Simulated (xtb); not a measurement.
**Energy and gradient calculation of C4H14Si2 (charge +1)**

System: C4H14Si2, charge +1, multiplicity 2.
Method: GFN2-xTB (xtb 6.7.1).

The geometry is that of the parent species in another charge or spin state. The geometry comes from this level: GFN2-xTB.

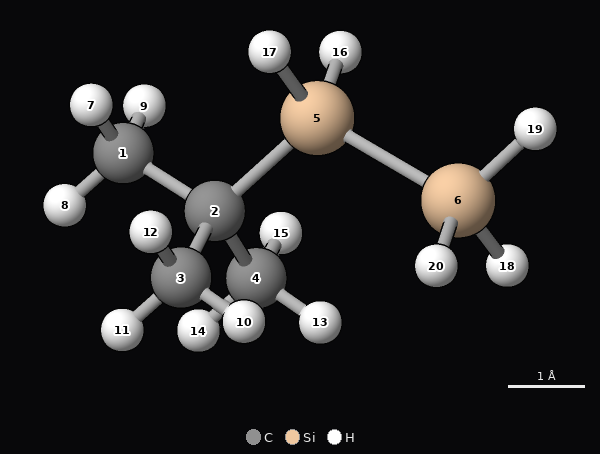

**Figure 1.** The structure (ball-and-stick view, seen at a tilt; atoms are numbered from 1 in the order of the input). Bond lengths as drawn: C–C 1.53 Å, C–H 1.09 Å, C–Si 1.92 Å, H–Si 1.46 to 1.47 Å and Si–Si 2.31 Å.

The input (start.xyz):
```
20

C     -0.24052    -2.13184     0.14553
C      0.04917    -0.66848    -0.18450
C      1.55935    -0.48401    -0.33048
C     -0.62395    -0.31828    -1.51088
Si    -0.61871     0.47325     1.21270
Si    -0.21685     2.70581     0.77781
H      0.23372    -2.41847     1.08188
H      0.13812    -2.78602    -0.64061
H     -1.31095    -2.30234     0.24122
H      1.80399     0.54382    -0.59421
H      1.95177    -1.13492    -1.11254
H      2.07046    -0.72957     0.59882
H     -0.41440     0.71174    -1.79570
H     -0.26248    -0.96825    -2.30849
H     -1.70346    -0.44053    -1.44133
H     -2.05291     0.16953     1.35759
H      0.00354     0.01448     2.46686
H     -0.84993     3.18013    -0.45734
H     -0.72459     3.56072     1.85249
H      1.20861     3.02322     0.64118
```

Launch command:
```bash
xtb start.xyz --chrg 1 -u 1 --grad --parallel 1 > run.log 2> xtb.err
```

The program's output:
```
* xtb version 6.7.1
   ID    Z sym.   atoms
    1    6 C      1-4
    2   14 Si     5, 6
    3    1 H      7-20

           -------------------------------------------------
          |                Calculation Setup                |
           -------------------------------------------------

          program call               : xtb start.xyz --chrg 1 -u 1 --grad --parallel 1
          coordinate file            : start.xyz
          omp threads                :                     1

           -------------------------------------------------
          |                 G F N 2 - x T B                 |
           -------------------------------------------------

      * Hamiltonian:
        H0-scaling (s, p, d)           1.850000    2.230000    2.230000
        zeta-weighting                 0.500000
      * Dispersion:
        s8                             2.700000
        a1                             0.520000
        a2                             5.000000
        s9                             5.000000
      * Repulsion:
        kExp                           1.500000    1.000000
        rExp                           1.000000
      * Coulomb:
        alpha                          2.000000
        third order                    shell-resolved
        anisotropic                    true
        a3                             3.000000
        a5                             4.000000
        cn-shift                       1.200000
        cn-exp                         4.000000
        max-rad                        5.000000

          ...................................................
          :                      SETUP                      :
          :.................................................:
          :  # basis functions                  50          :
          :  # atomic orbitals                  48          :
          :  # shells                           28          :
          :  # electrons                        37          :
          :  max. iterations                   250          :
          :  Hamiltonian                  GFN2-xTB          :
          :  restarted?                      false          :
          :  GBSA solvation                  false          :
          :  PC potential                    false          :
          :  electronic temp.          300.0000000     K    :
          :  accuracy                    1.0000000          :
          :  -> integral cutoff          0.2500000E+02      :
          :  -> integral neglect         0.1000000E-07      :
          :  -> SCF convergence          0.1000000E-05 Eh   :
          :  -> wf. convergence          0.1000000E-03 e    :
          :  Broyden damping             0.4000000          :
          :  net charge                          1          :
          :  unpaired electrons                  1          :
          ...................................................

 iter      E             dE          RMSdq      gap      omega  full diag
   1    -18.7817657 -0.187818E+02  0.545E+00    4.66       0.0  T
   2    -18.9310740 -0.149308E+00  0.255E+00    3.83       1.0  T
   3    -18.9075003  0.235737E-01  0.292E+00    4.26       1.0  T
   4    -18.9467768 -0.392765E-01  0.154E+00    4.17       1.0  T
   5    -18.9484236 -0.164679E-02  0.668E-01    4.16       1.0  T
   6    -18.9488486 -0.425048E-03  0.318E-01    4.13       1.0  T
   7    -18.9491576 -0.308987E-03  0.118E-01    4.12       1.0  T
   8    -18.9491644 -0.674829E-05  0.522E-02    4.11       1.0  T
   9    -18.9491646 -0.219474E-06  0.241E-02    4.11       1.0  T
  10    -18.9491669 -0.230559E-05  0.111E-02    4.11       2.0  T
  11    -18.9491671 -0.210939E-06  0.430E-03    4.11       5.2  T
  12    -18.9491672 -0.411911E-07  0.252E-03    4.11       8.9  T
  13    -18.9491672 -0.870728E-08  0.767E-04    4.11      29.1  T
  14    -18.9491672  0.738254E-09  0.588E-04    4.11      38.0  T

   *** convergence criteria satisfied after 14 iterations ***

         #    Occupation            Energy/Eh            Energy/eV
      -------------------------------------------------------------
         1        2.0000           -0.9671248             -26.3168
       ...           ...                  ...                  ...
        13        2.0000           -0.6040114             -16.4360
        14        2.0000           -0.6005507             -16.3418
        15        2.0000           -0.5978495             -16.2683
        16        2.0000           -0.5911948             -16.0872
        17        2.0000           -0.5903483             -16.0642
        18        2.0000           -0.5684237             -15.4676
        19        1.0000           -0.5480107             -14.9121 (HOMO)
        20                         -0.3968535             -10.7989 (LUMO)
        21                         -0.3967905             -10.7972
        22                         -0.3720956             -10.1252
        23                         -0.3515074              -9.5650
        24                         -0.3441571              -9.3650
       ...                                ...                  ...
        48                          0.6081965              16.5499
      -------------------------------------------------------------
                  HL-Gap            0.1511572 Eh            4.1132 eV
             Fermi-level           -0.5153247 Eh          -14.0227 eV

 SCC (total)                   0 d,  0 h,  0 min,  0.020 sec
 SCC setup                      ...        0 min,  0.000 sec (  0.640%)
 Dispersion                     ...        0 min,  0.000 sec (  0.620%)
 classical contributions        ...        0 min,  0.000 sec (  0.130%)
 integral evaluation            ...        0 min,  0.002 sec ( 11.574%)
 iterations                     ...        0 min,  0.011 sec ( 57.042%)
 molecular gradient             ...        0 min,  0.006 sec ( 28.854%)
 printout                       ...        0 min,  0.000 sec (  1.052%)

         :::::::::::::::::::::::::::::::::::::::::::::::::::::
         ::                     SUMMARY                     ::
         :::::::::::::::::::::::::::::::::::::::::::::::::::::
         :: total energy             -18.693388185834 Eh    ::
         :: gradient norm              0.070915388837 Eh/a0 ::
         :: HOMO-LUMO gap              4.113197315977 eV    ::
         ::.................................................::
         :: SCC energy               -18.949087675565 Eh    ::
         :: -> isotropic ES            0.107264955666 Eh    ::
         :: -> anisotropic ES         -0.006612925614 Eh    ::
         :: -> anisotropic XC          0.009474539929 Eh    ::
         :: -> dispersion             -0.013101927249 Eh    ::
         :: repulsion energy           0.255699489731 Eh    ::
         :: add. restraining           0.000000000000 Eh    ::
         :: total charge               1.000000000000 e     ::
         :::::::::::::::::::::::::::::::::::::::::::::::::::::

           -------------------------------------------------
          |                Property Printout                |
           -------------------------------------------------

    * Orbital Energies and Occupations

         #    Occupation            Energy/Eh            Energy/eV
      -------------------------------------------------------------
         1        2.0000           -0.9671248             -26.3168
       ...           ...                  ...                  ...
         7        2.0000           -0.6567097             -17.8700
         8        2.0000           -0.6541511             -17.8004
         9        2.0000           -0.6524810             -17.7549
        10        2.0000           -0.6193242             -16.8527
        11        2.0000           -0.6155864             -16.7510
        12        2.0000           -0.6062947             -16.4981
        13        2.0000           -0.6040114             -16.4360
        14        2.0000           -0.6005507             -16.3418
        15        2.0000           -0.5978495             -16.2683
        16        2.0000           -0.5911948             -16.0872
        17        2.0000           -0.5903483             -16.0642
        18        2.0000           -0.5684237             -15.4676
        19        1.0000           -0.5480107             -14.9121 (HOMO)
        20                         -0.3968535             -10.7989 (LUMO)
        21                         -0.3967905             -10.7972
        22                         -0.3720956             -10.1252
        23                         -0.3515074              -9.5650
        24                         -0.3441571              -9.3650
        25                         -0.3153080              -8.5800
        26                         -0.2846196              -7.7449
        27                         -0.2817024              -7.6655
        28                         -0.2211320              -6.0173
        29                         -0.2195776              -5.9750
        30                         -0.0614801              -1.6730
       ...                                ...                  ...
        48                          0.6081965              16.5499
      -------------------------------------------------------------
                  HL-Gap            0.1511572 Eh            4.1132 eV
             Fermi-level           -0.5153247 Eh          -14.0227 eV

     #   Z          covCN         q      C6AA      α(0)
     1   6          3.778    -0.128    22.986     6.831
     2   6          3.795    -0.034    21.190     6.555
     3   6          3.779    -0.133    23.089     6.846
     4   6          3.779    -0.133    23.088     6.846
     5  14          3.705     0.497    97.226    18.883
     6  14          3.696     0.445    98.561    19.015
     7   1          0.925     0.062     2.178     2.308
     8   1          0.924     0.108     1.716     2.048
     9   1          0.925     0.062     2.178     2.308
    10   1          0.925     0.054     2.268     2.355
    11   1          0.924     0.094     1.839     2.121
    12   1          0.925     0.061     2.192     2.316
    13   1          0.925     0.054     2.268     2.355
    14   1          0.924     0.094     1.838     2.120
    15   1          0.925     0.061     2.193     2.316
    16   1          0.916    -0.034     3.720     3.017
    17   1          0.915    -0.034     3.719     3.016
    18   1          0.917    -0.030     3.639     2.983
    19   1          0.918    -0.034     3.715     3.015
    20   1          0.917    -0.030     3.641     2.985

 Mol. C6AA /au·bohr⁶  :       3704.622166
 Mol. C8AA /au·bohr⁸  :     118866.165508
 Mol. α(0) /au        :        100.236389

Wiberg/Mayer (AO) data.
largest (>0.10) Wiberg bond orders for each atom

 ---------------------------------------------------------------------------
     #   Z sym  total        # sym  WBO       # sym  WBO       # sym  WBO
 ---------------------------------------------------------------------------
     1   6      3.981 --     2      1.021     9      0.983     7      0.983
                             8      0.927
     2   6      3.943 --     1      1.021     4      1.020     3      1.020
                             5      0.711
     3   6      3.989 --     2      1.020    12      0.981    10      0.978
                            11      0.947
     4   6      3.989 --     2      1.020    15      0.981    13      0.978
                            14      0.947
     5  14      3.289 --    16      0.903    17      0.903     2      0.711
                             6      0.591
     6  14      3.458 --    19      0.896    18      0.888    20      0.888
                             5      0.591
     7   1      0.996 --     1      0.983
     8   1      0.970 --     1      0.927
     9   1      0.996 --     1      0.983
    10   1      0.997 --     3      0.978
    11   1      0.990 --     3      0.947
    12   1      0.996 --     3      0.981
    13   1      0.997 --     4      0.978
    14   1      0.990 --     4      0.947
    15   1      0.996 --     4      0.981
    16   1      0.999 --     5      0.903
    17   1      0.999 --     5      0.903
    18   1      0.996 --     6      0.888
    19   1      0.993 --     6      0.896
    20   1      0.996 --     6      0.888
 ---------------------------------------------------------------------------

Topologies differ in total number of bonds
Writing topology from bond orders to xtbtopo.mol

molecular dipole:
                 x           y           z       tot (Debye)
 q only:       -0.400       1.391       0.935
   full:       -0.367       1.313       0.862       4.100
molecular quadrupole (traceless):
                xx          xy          yy          xz          yz          zz
 q only:       -6.243      -2.200       8.972      -1.881       6.303      -2.729
  q+dip:       -5.425      -2.794       7.892      -1.339       7.088      -2.467
   full:       -6.500      -2.873       9.476      -1.708       7.635      -2.976

           -------------------------------------------------
          | TOTAL ENERGY              -18.693388185834 Eh   |
          | GRADIENT NORM               0.070915388837 Eh/α |
          | HOMO-LUMO GAP               4.113197315977 eV   |
           -------------------------------------------------

------------------------------------------------------------------------
------------------------------------------------------------------------
 total:
 *  cpu-time:     0 d,  0 h,  0 min,  0.031 sec
 * ratio c/w:     0.992 speedup
 SCF:
 *  cpu-time:     0 d,  0 h,  0 min,  0.019 sec
 * ratio c/w:     0.992 speedup
```

Standard error:
```
normal termination of xtb
```

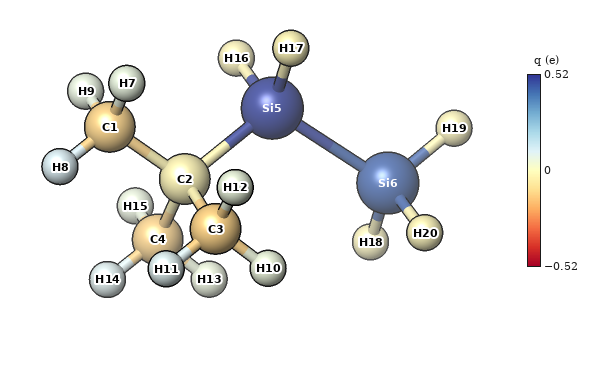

**Figure 2.** Mulliken charges, as the colour of each atom (ball-and-stick view, seen at a tilt; atoms are numbered from 1 in the order of the input). By element: C −0.13 to −0.03, Si +0.44 to +0.50 and H −0.03 to +0.11 e.

Key numbers:

- outcome: converged
- electrons treated: 37
- total energy: −18.693388 hartree
- dispersion energy: −0.013102 hartree
- basis functions: 50
- largest force: 2.210 eV/Å
- hardware: 1 thread of Arm Neoverse N1, 98 GiB of memory available, shared host
- peak memory: 0.071 GiB
